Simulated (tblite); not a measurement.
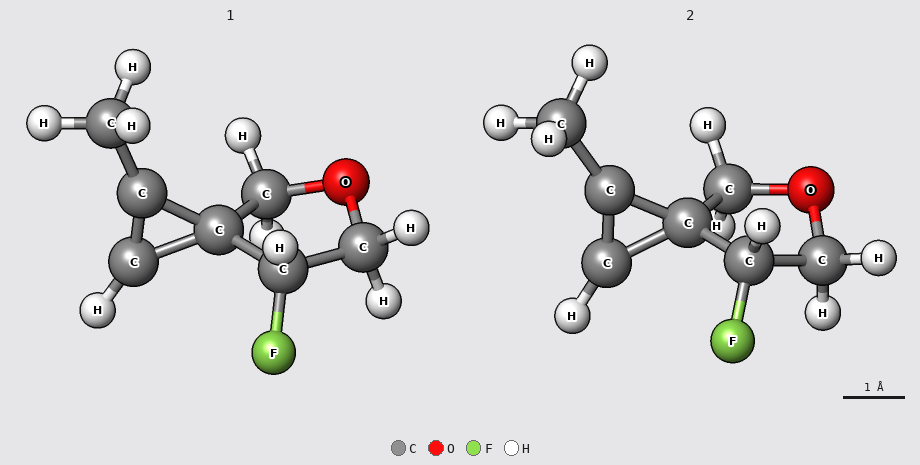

Two geometries of C7H9FO, drawn at one scale. One is the start of a relaxation, the other its converged end. The picture is a ball-and-stick view, seen from a free direction.

These are results of GFN2-xTB geometry optimisation, gas phase (tblite), not measurements. 

Which of the two is the end point?

Structure 1 is the relaxed one. The largest move after the best rigid fit is that of an H atom, 0.75 Å. Largest moves by element: H 0.75 Å, F 0.37 Å, C 0.28 Å, O 0.17 Å. Near-neighbour distances that change, for instance: C–C 1.474 → 1.526 Å, C–C 1.514 → 1.464 Å, C–C 1.496 → 1.527 Å, C–H 1.119 → 1.088 Å. Among the angles between lasting bonds that change: C–C–C 150.4° → 142.8°, C–C–C 145.7° → 153.1°, C–C–H 107.5° → 113.4°. Groups turn about C–C by about 30°. The energy falls by 45.8 kJ/mol in 96 geometry steps.

Cost: the GFN2-xTB geometry optimisation behind this (18 atoms in its input) took 1 s of wall time on one thread of Arm Neoverse N1, with a peak memory of 0.18 GiB. The host was shared, so the time is rough.
